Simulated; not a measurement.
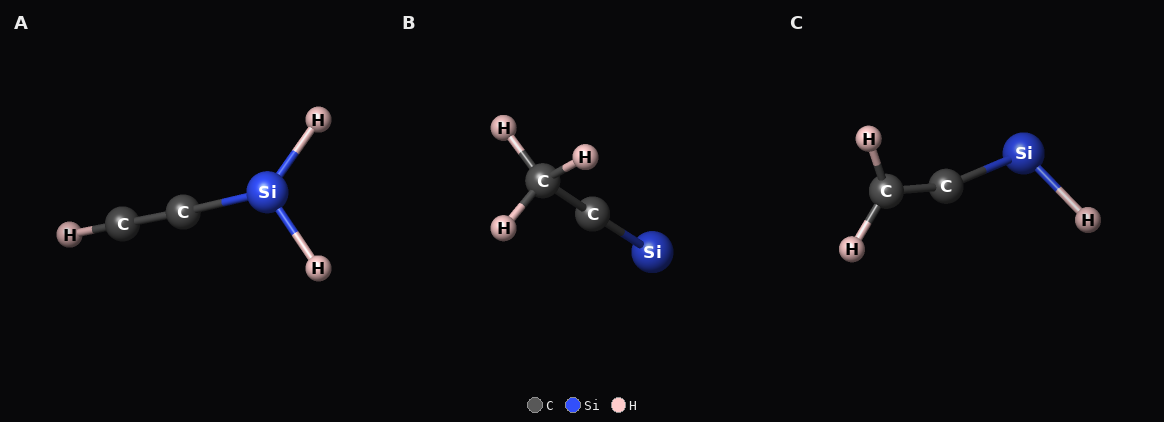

3 stationary structures of one formula. The species is neutral and a spin doublet. Geometries: PBE0-D4/def2-TZVP. Electronic energies: UHF-CCSD(T) (frozen core)/def2-TZVPP, without zero-point energy. No frequency run is at hand to confirm each as a minimum.

Question: Rank them by energy, lowest first.

Answer: A is lowest (Cs); B lies 49.5 kJ/mol above it, C lies 73.2 kJ/mol above it.

The determinant isn't a pure spin state (⟨S²⟩ up to 1.12).

Run times: 3 timed runs behind this (CCSD(T)/def2-TZVPP; inputs of 6 atoms) needed 35 to 49 s of wall time each, on 2 threads of Arm Neoverse V1. The hosts were shared with other jobs. The program was a development build.
